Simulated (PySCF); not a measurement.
## Electronic structure of C₂H₉ClO₂Si₃ in real space

Input

```
{"job": {"kind": "nmr", "xc": "PBE0", "basis": "pcSseg-1"}, "charge": 0, "multiplicity": 1}
Si     2.880477     0.009040     0.070329
O      1.423511    -0.407449    -0.484537
C      0.173056    -0.309241     0.152769
C     -0.862868    -1.148490    -0.611060
Si    -2.584195    -0.438103    -0.211739
O     -2.120628     1.096085     0.179892
Si    -0.539715     1.472829     0.293417
Cl    -0.215797     2.288076     2.081846
H      3.673557    -0.345591    -1.095508
H      3.230761    -0.757817     1.270942
H      2.938193     1.435011     0.412579
H      0.272835    -0.723885     1.169423
H     -0.740393    -2.207836    -0.387577
H     -0.652204    -1.030795    -1.676710
H     -3.468203    -0.290883    -1.358263
H     -3.201051    -0.997214     0.985867
H     -0.214334     2.368291    -0.801578
```

Command:

```sh
OMP_NUM_THREADS=1 python probes_run.py task.json out
```

Geometry: GFN2-xTB.

The calculation used PBE0/pcSseg-1, SCF density, gas phase, non-relativistic in PySCF 2.14.0.

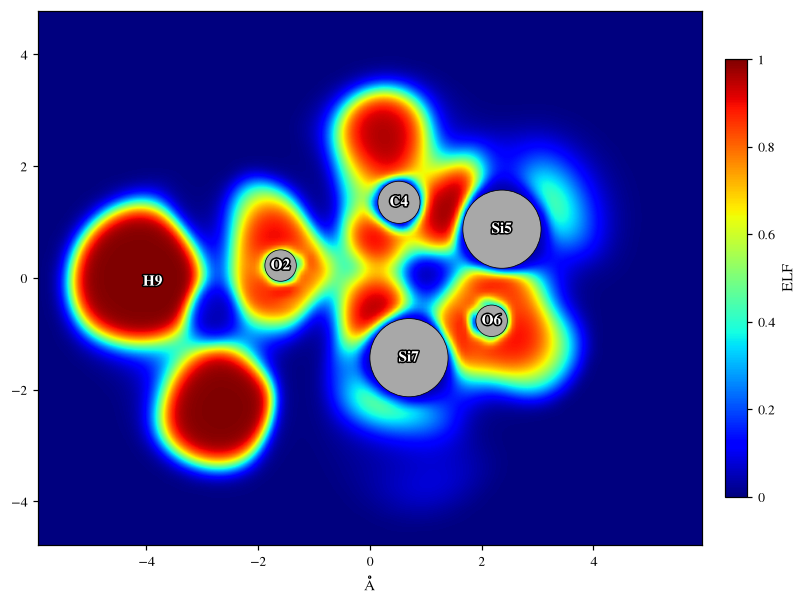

Figure 1. Electron localisation function on the plane of atoms C4, Si5 and O6. Grey discs cover the atomic cores.

Q: Read the bonding off the picture.

A: The section cuts through O, C, Si and H sites.
Si–O (1.63 Å): the ELF peaks at about 0.85 between the atoms, as expected for a polar covalent bond.
C–Si (1.90 Å): the ELF peaks at about 0.95 between the atoms (a shared electron pair).
The ELF also peaks beside O6 and O2, away from the bonds: lone-pair regions.

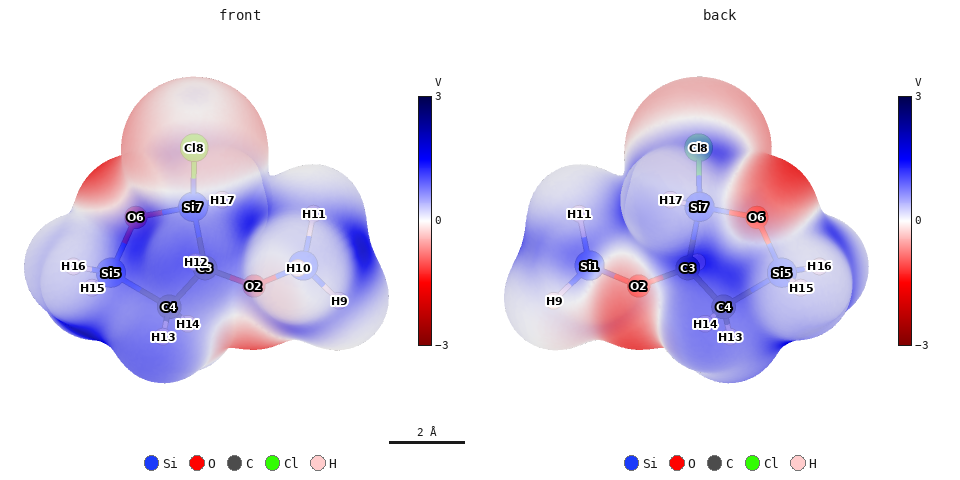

Figure 2. The molecular electrostatic potential painted on the density surface at 0.002 e/bohr³, seen from the front and from behind; red is negative and blue positive.

Q: Which sites attract a positive test charge, and which a negative one?

A: A positive charge is drawn to the negative regions and a negative charge to the positive ones. The most negative region (about −1.2 V) lies over O6, the most positive (about +2.0 V) over Si5. O6 is a likely acceptor of a hydrogen bond.

Q: What dipole moment does the calculation give?

A: Its dipole moment is 1.70 D.

The PBE0/pcSseg-1 NMR shielding run behind this (17 atoms in its input) took 55 s on one thread of Arm Neoverse V1, with a peak memory of 0.89 GiB. The host was shared, so the time is rough.
